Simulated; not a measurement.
```xyz
7

C    -0.8444   -0.7892   -0.1904
Si   -0.7086   -0.8579    1.5545
Si    0.4537    0.3948   -0.2680
F     0.1552    1.9353   -0.5644
H    -1.5002   -1.2760   -0.8952
H     0.6738    0.3006    1.3114
H     1.7926    0.1459   -0.8377
```

Geometry: PBE0-D4/def2-TZVP.

Theory: RKS PBE0-D4/def2-TZVPP.

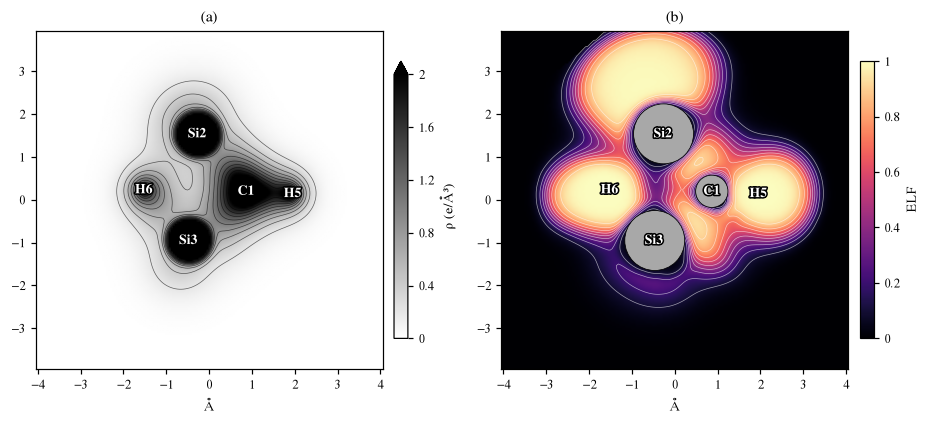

CH3FSi2. (a) electron density; (b) electron localisation function on the plane of atoms C1, Si3 and Si2. Grey discs cover the atomic cores in the ELF map.

Interpret the plot.

Answer. The section cuts through C, Si and H sites. C–Si (1.75 Å): ρ is about 1.1 e/Å³ halfway; the ELF peaks at about 0.90 between the atoms; a covalent bond. Si–Si (2.50 Å): the density is about 0.42 e/Å³ at the midpoint; the ELF is about 0.35 at the midpoint. C–H (1.08 Å): ρ is about 2 e/Å³ halfway; the ELF climbs to about 1 towards the hydrogen, as it does in any bond to H (an ordinary covalent bond to hydrogen). The ELF also peaks beside Si2, away from the bonds: lone-pair regions.

Cost: the PBE0-D4/def2-TZVPP run behind this (7 atoms in its input) took 1.9 s of wall time on 2 threads of Intel Xeon Platinum 8488C. The command was `dft run in.yaml --threads 2 --pin off --events-out ev --progress --plain --max-ram 4352MiB`. The host was shared, so the time is rough. The program was a development build.
